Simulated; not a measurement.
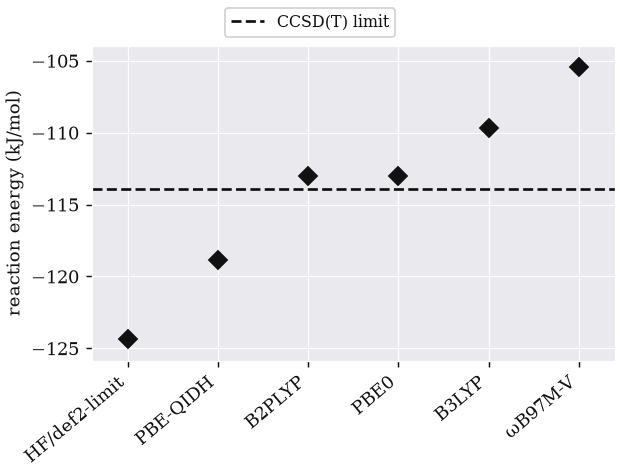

Electronic reaction energy of CCl₃F₃Ge (F[C](F)(F)[Ge]([Cl])([Cl])[Cl]) + H₂Se ([SeH2]) → GeHSeCl₃ ([Cl][Ge]([Cl])([Cl])[SeH]) + CHF₃ (FC(F)F) (SMILES in brackets) at several levels (functionals in def2-TZVPP unless a basis is named), isolated molecules at PBE0-D4 triple-zeta geometries, minima by their frequencies, no zero-point or thermal terms. The line is frozen-core CCSD(T) at the basis limit (MP2 extrapolated from triple and quadruple zeta, plus CCSD(T) less MP2 in a smaller set). PBE-QIDH and B2PLYP hold a correlation term that converges slowly with the basis, so part of the distance to the limit is basis error. No dispersion term is added to PBE-QIDH, B2PLYP, PBE0 and B3LYP. The limit lies 4.4 kJ/mol from CCSD(T)/def2-TZVPP, so the line itself is uncertain by a part of that.

Question: What range do the values span, the line included?

Answer: From −124.4 kJ/mol (HF/def2-limit) to −105.5 kJ/mol (ωB97M-V).

Question: What do zero-point energy and temperature add?

Answer: Zero-point change 15.2 kJ/mol; at 298.15 K and 1 bar the CCSD(T) limit plus thermal terms gives an enthalpy of reaction of −101.5 and a free energy of −105.6 kJ/mol (harmonic PBE0-D4 modes, ideal gas).

Caveats: no scalar relativity up to krypton; outer-core shells are correlated without core-valence functions, which makes the correlated values less sure.
